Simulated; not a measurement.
CH₉NOSi: several calculations on one system

## 1. Relaxation

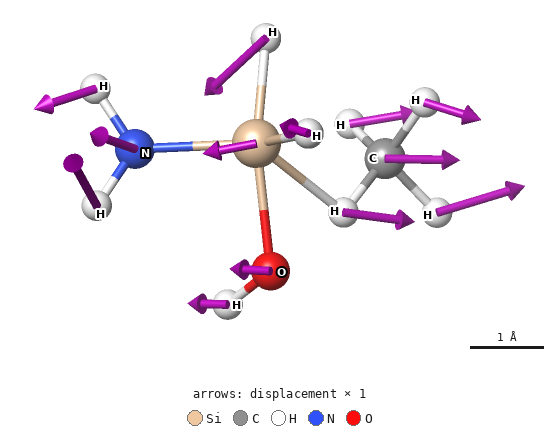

This is a relaxation of CH$_{9}$NOSi (started from a transition state, displaced along its imaginary mode). The starting structure is drawn; purple arrows show the displacements, at their true length. The two geometries are superimposed by the best rigid fit.

Style: ball-and-stick. Shown from a free direction.

These are results of RKS PBE0-D4/def2-TZVP, not measurements.

Input file:
```yaml
crystal:
  periodic: [false, false, false]
  atoms:
    - {symbol: Si, position_ang: [-0.374164, 0.597045, 0.242100]}
    - {symbol: C, position_ang: [-0.035877, -1.697446, 0.298333]}
    - {symbol: H, position_ang: [-1.839763, 0.683598, 0.442466]}
    - {symbol: H, position_ang: [0.091745, 0.378729, 1.703926]}
    - {symbol: N, position_ang: [0.716707, 1.858587, -0.041775]}
    - {symbol: H, position_ang: [-0.223510, -1.031102, -0.520022]}
    - {symbol: O, position_ang: [-0.512666, 0.188533, -1.468987]}
    - {symbol: H, position_ang: [-0.767754, -1.764731, 1.122014]}
    - {symbol: H, position_ang: [-0.152798, -2.568190, -0.337410]}
    - {symbol: H, position_ang: [0.971045, -1.676323, 0.727032]}
    - {symbol: H, position_ang: [1.182980, 2.330289, 0.709055]}
    - {symbol: H, position_ang: [0.649898, 2.390279, -0.890072]}
    - {symbol: H, position_ang: [0.294158, 0.310833, -1.986659]}
basis:
  gaussian: {orbitals: def2-TZVP}
hamiltonian: {xc: pbe0, dispersion: d4}
relax: {f_tol: 0.005, max_steps: 200}
```

Command:
```bash
dft run in.yaml --threads 4 --pin off --events-out ev --progress --plain --max-ram 9574MiB
```

Q: Which element moves most?

A: Hydrogen: up to 1.60 Å, against 1.06 Å for nitrogen.

Q: Describe the change and its energy.

A: The energy falls by 2.254 eV in 65 accepted moves (69 points after the start). Largest force component: 2.2 eV/Å at the start, 0.0011 eV/Å at the end. The line search rejected the trial steps at points 10, 14, 56, 67 of the run, counted from 0. The forces were under the threshold at step 64 (counted from 0), but the run went on from there. The atom that moves furthest after the best rigid fit is H12 (1.60 Å). Largest moves by element: H 1.60 Å, N 1.06 Å, C 1.04 Å, Si 0.76 Å, O 0.67 Å. Some distances before and after: Si1–C2 2.320 → 3.867 Å, Si1–H6 1.804 → 3.318 Å, Si1–O7 1.765 → 1.651 Å, Si1–H4 1.550 → 1.487 Å. Among the angles between lasting bonds that change: H4–Si1–O7 154.9° → 110.7°, N5–Si1–O7 93.5° → 116.0°, H6–C2–H9 91.9° → 109.8°. Cost: 2.8 min on 4 threads of Arm Neoverse V1, on a shared host.

## 2. Relaxation

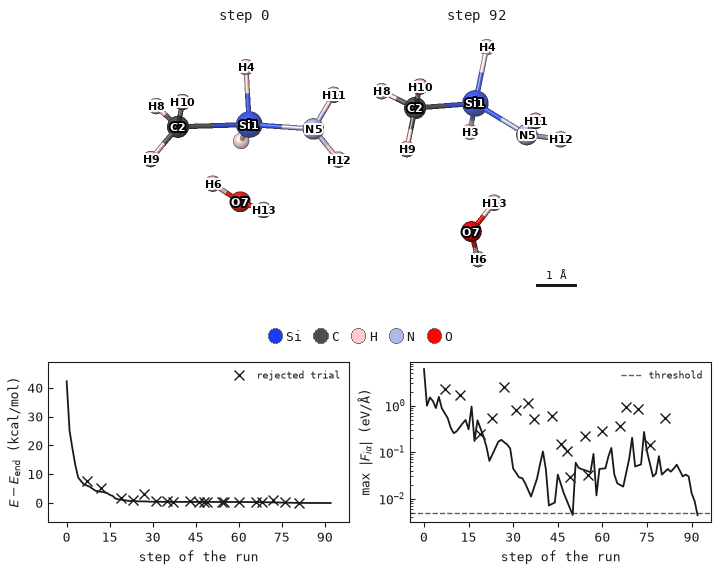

First and last geometry of a relaxation of CH₉NOSi (started from a transition state, displaced along its imaginary mode), with the history of the run. The picture is a ball-and-stick view, seen at a tilt.

Method: RKS PBE0-D4/def2-TZVP.

Input
```yaml
crystal:
  periodic: [false, false, false]
  atoms:
    - {symbol: Si, position_ang: [-0.325301, 0.447661, 0.450699]}
    - {symbol: C, position_ang: [-0.030269, -1.564565, 0.422132]}
    - {symbol: H, position_ang: [-1.803485, 0.680585, 0.437613]}
    - {symbol: H, position_ang: [0.093406, 0.440358, 1.852898]}
    - {symbol: N, position_ang: [0.696586, 1.783217, -0.047860]}
    - {symbol: H, position_ang: [-0.307401, -0.768289, -1.052837]}
    - {symbol: O, position_ang: [-0.485194, -0.043349, -1.526415]}
    - {symbol: H, position_ang: [-0.744611, -1.816712, 1.200954]}
    - {symbol: H, position_ang: [-0.172275, -2.371341, -0.344447]}
    - {symbol: H, position_ang: [0.987975, -1.704369, 0.789012]}
    - {symbol: H, position_ang: [1.162658, 2.292146, 0.690581]}
    - {symbol: H, position_ang: [0.622761, 2.356272, -0.876345]}
    - {symbol: H, position_ang: [0.305149, 0.268485, -1.995986]}
basis:
  gaussian: {orbitals: def2-TZVP}
hamiltonian: {xc: pbe0, dispersion: d4}
relax: {f_tol: 0.005, max_steps: 200}
```

Command:
```bash
dft run in.yaml --threads 4 --pin off --events-out ev --progress --plain --max-ram 9574MiB
```

> Did the run converge, and what did it change?

It converged. The energy falls by 42.3 kcal/mol in 72 accepted moves (92 points after the start). The largest force component goes from 6.1 to 0.0044 eV/Å. The line search rejected the trial steps at points 7, 12, 19, 23, 27, 31, 35, 37 and more of the run, counted from 0. The forces were under the threshold at step 50 (counted from 0), but the run went on from there. The largest move after the best rigid fit is that of H6, 2.10 Å. By element the largest moves are H 2.10 Å, O 1.13 Å, Si 0.60 Å, C 0.50 Å, N 0.49 Å. Among the contacts that change: Si1–H6 1.934 → 4.070 Å, Si1–O7 2.043 → 3.619 Å, Si1–C2 2.034 → 1.858 Å, H6–O7 0.884 → 0.959 Å. Among the angles between lasting bonds that change: Si1–C2–H9 134.6° → 110.0°, C2–Si1–N5 131.7° → 108.6°, C2–Si1–H4 88.1° → 109.9°. The run took 3.9 min on 4 threads of Arm Neoverse V1 (shared host).

| step | E − E(0), kcal/mol | largest force component, eV/Å | note |
| --- | --- | --- | --- |
| 0 | 0.00 | 6.1015 |  |
| 1 | -17.08 | 0.9912 |  |
| 2 | -23.32 | 1.4959 |  |
| 3 | -29.02 | 1.2545 |  |
| 4 | -33.42 | 0.8846 |  |
| 5 | -34.74 | 1.5449 |  |
| 6 | -35.81 | 0.8748 |  |
| 7 | -34.71 | 2.3019 | rejected |
| 8 | -36.67 | 0.5352 |  |
| 9 | -37.36 | 0.3330 |  |
| 10 | -38.06 | 0.2552 |  |
| 14 | -38.84 | 0.4899 |  |
| 19 | -40.72 | 0.2435 | rejected |
| 23 | -41.27 | 0.5396 | rejected |
| 27 | -39.10 | 2.4557 | rejected |
| 32 | -41.92 | 0.0286 |  |
| 36 | -41.95 | 0.0111 |  |
| 40 | -41.96 | 0.1033 |  |
| 45 | -41.97 | 0.0328 |  |
| 49 | -41.97 | 0.0295 | rejected |
| 53 | -41.98 | 0.0431 |  |
| 57 | -41.98 | 0.0916 |  |
| 62 | -41.99 | 0.0798 |  |
| 66 | -42.02 | 0.3716 | rejected |
| 70 | -42.07 | 0.2037 |  |
| 75 | -42.20 | 0.1032 |  |
| 79 | -42.28 | 0.0819 |  |
| 83 | -42.32 | 0.0380 |  |
| 88 | -42.33 | 0.0329 |  |
| 92 | -42.34 | 0.0044 |  |

## 3. Reaction

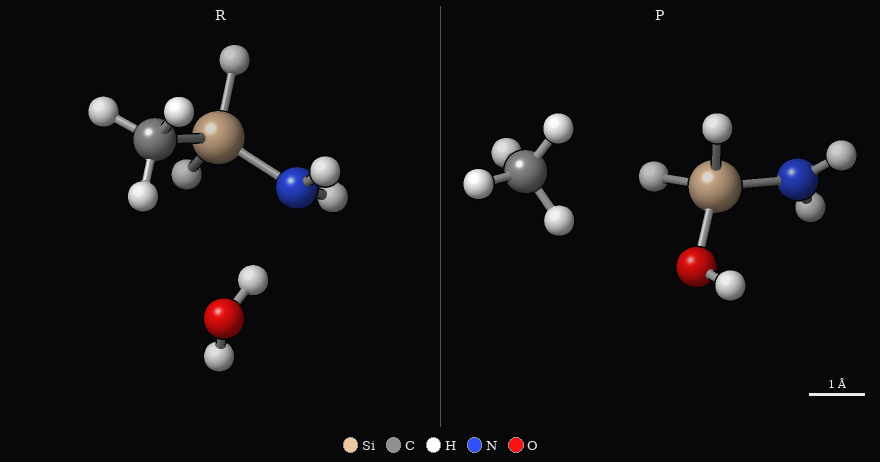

Reactant (R) and product (P) of one elementary step of CH$_{9}$NOSi. A ball-and-stick model, seen at a tilt.

Stationary points at PBE0-D4/def2-TZVP, single-point energies with CCSD(T)/CBS, PBE-QIDH, CAM-B3LYP-D4, CCSD(T), r2SCAN-D4, PBE-D4 (def2-TZVPP where no basis is named). The energies are electronic, without zero-point or thermal terms, and both ends are the minima reached downhill from the saddle, with any fragments still in contact. CCSD(T)/CBS stands for a frozen-core estimate: MP2 correlation extrapolated from def2-TZVPP and def2-QZVPP, CCSD(T) minus MP2 from the smaller set.

### Predict the saddle point between them and the barrier.

Counted by bonded pieces, R holds CH₇NSi + H₂O and P holds CH₄ + SiH₅NO. From R over the saddle to P, bonds form: O–Si (3.62 → 1.90 → 1.65 Å), C–H (4.16 → 1.38 → 1.09 Å). Bonds break: C–Si (1.86 → 2.18 → 3.87 Å), H–O (0.96 → 1.23 → 2.80 Å). The saddle has one imaginary mode, 1278i cm⁻¹. With CCSD(T)/CBS the barrier is 47.0 kcal/mol from R and 68.4 kcal/mol from P, and P lies 21.5 kcal/mol below R.

```tsv
level	barrier from R (kcal/mol)	barrier from P (kcal/mol)	P less R (kcal/mol)
CCSD(T)/CBS	47.0	68.4	−21.5
PBE-QIDH	45.4	66.3	−20.9
CAM-B3LYP-D4	47.0	69.5	−22.5
CCSD(T)	47.1	68.5	−21.4
r2SCAN-D4	41.4	62.7	−21.3
PBE-D4	39.8	58.2	−18.3
```

Against CCSD(T)/CBS, CAM-B3LYP-D4 comes closest on the barrier from R (+0.1 kcal/mol) and PBE-D4 misses most (−7.1 kcal/mol).

The saddle point in the same view, with dashed sticks for the bonds that form or break:

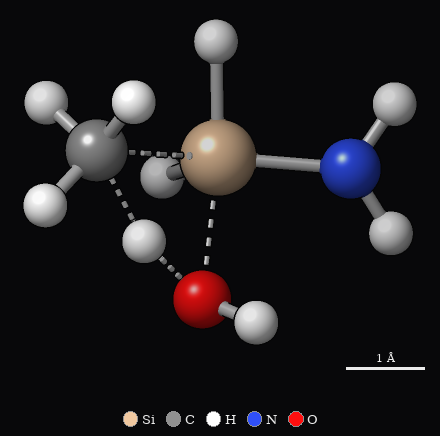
